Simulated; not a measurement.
AlH5O2Si (SMILES O[SiH2][O][AlH2])

Input

```
crystal:
  periodic: [false, false, false]
  atoms:
    - {symbol: O, position_ang: [-0.795067, 1.829420, -0.898217]}
    - {symbol: Si, position_ang: [0.173035, 1.196684, 0.266909]}
    - {symbol: O, position_ang: [0.250787, -0.418868, 0.197712]}
    - {symbol: Al, position_ang: [0.325719, -2.080506, -0.060638]}
    - {symbol: H, position_ang: [-1.740838, 1.705756, -0.810913]}
    - {symbol: H, position_ang: [1.506055, 1.782810, 0.005036]}
    - {symbol: H, position_ang: [-0.337306, 1.564905, 1.614248]}
    - {symbol: H, position_ang: [-0.959489, -2.795723, -0.636782]}
    - {symbol: H, position_ang: [1.665604, -2.830577, 0.305447]}
basis:
  gaussian: {orbitals: def2-TZVPP}
hamiltonian: {xc: pbe0, dispersion: d4}
output: {orbitals: {seedname: orbitals}}
```

Command:

```sh
dft run in.yaml --threads 2 --pin off --events-out ev --progress --plain --max-ram 4352MiB
```

Geometry: PBE0-D4/def2-TZVP.

Method: RKS PBE0-D4/def2-TZVPP.

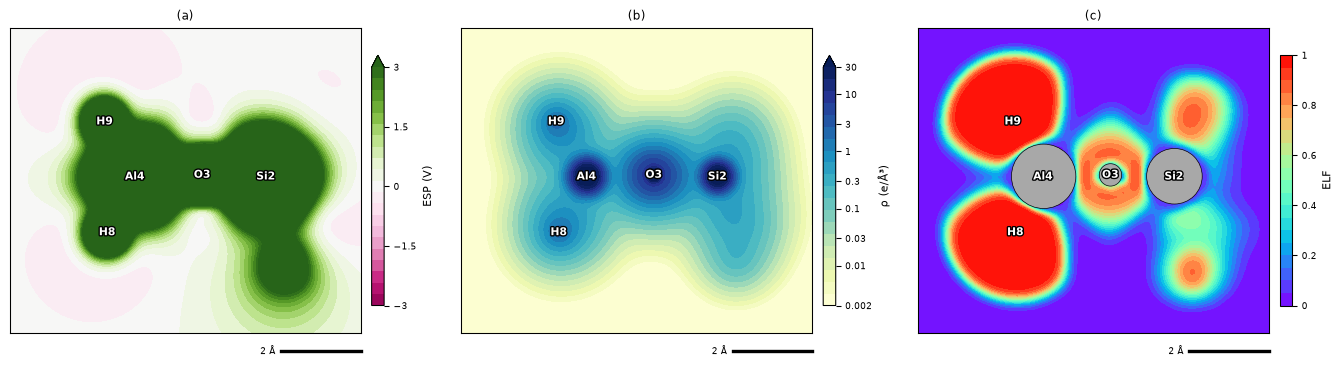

Figure 1. (a) molecular electrostatic potential; (b) electron density; (c) ELF on the plane of atoms O3, Al4 and H9. Grey discs cover the atomic cores in the ELF map.

Read the bonding off the picture.

Answer. The section cuts through Si, O, Al and H sites.
Si–O (1.62 Å): ρ is about 1.2 e/Å³ halfway; the ELF peaks at about 0.85 between the atoms; a polar covalent bond.
Al–O (1.68 Å): the density is about 0.88 e/Å³ at the midpoint; the ELF peaks at about 0.85 in the valence shell of O, 0.7 Å from its nucleus, and is about 0.40 at the midpoint.
Al–H (1.58 Å): ρ at the midpoint is about 0.56 e/Å³; the ELF climbs to about 1 towards the hydrogen.
The ELF also peaks beside O3, away from the bonds: lone-pair regions.
In this plane, outside the dense part of the molecule, the potential is most negative (−0.3 V) near H9.

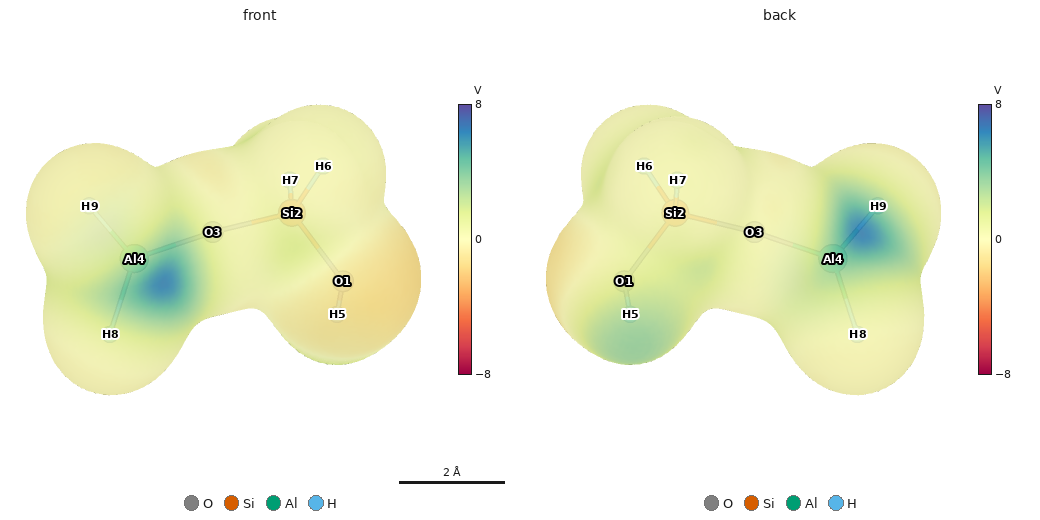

Figure 2. The molecular electrostatic potential painted on the density surface at 0.004 e/bohr³, seen from the front and from behind; red is negative and blue positive.

Describe the electrostatic potential map.

Answer. The most negative region (about −1.5 V) lies over O1, the most positive (about +6.1 V) over Al4. O1 is a likely acceptor of a hydrogen bond.

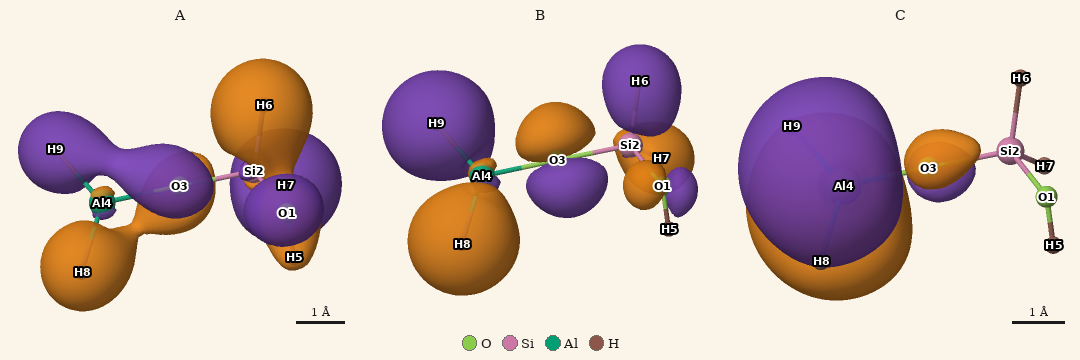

Figure 3. Three frontier orbitals at ±0.08 Å⁻³ᐟ² (orange and purple are the two phases), in no order.

Order the three orbitals by energy and name them.

Answer. A is the HOMO−1 (−8.66 eV). By Hirshfeld shares it lies mainly on H7 (about 20 %), Si2 (about 20 %), O3 (about 15 %), H6 (about 10 %), O1 (about 10 %) and Al4 (about 10 %). B is the HOMO (−8.32 eV). It lies mainly on Al4 (about 20 %), H9 (about 20 %), H8 (about 20 %), O3 (about 20 %) and Si2 (about 5 %). C is the LUMO (−1.18 eV). Its weight (Hirshfeld) is mainly on Al4 (about 80 %), H8 (about 5 %) and H9 (about 5 %).

What is the HOMO–LUMO gap?

Answer. 7.14 eV between the orbital energies.

Run time: a run of the PBE0-D4/def2-TZVPP single point behind this (9 atoms in its input) took 3.5 s on 2 threads of Arm Neoverse V1. The host was shared with other jobs. The program was a development build.
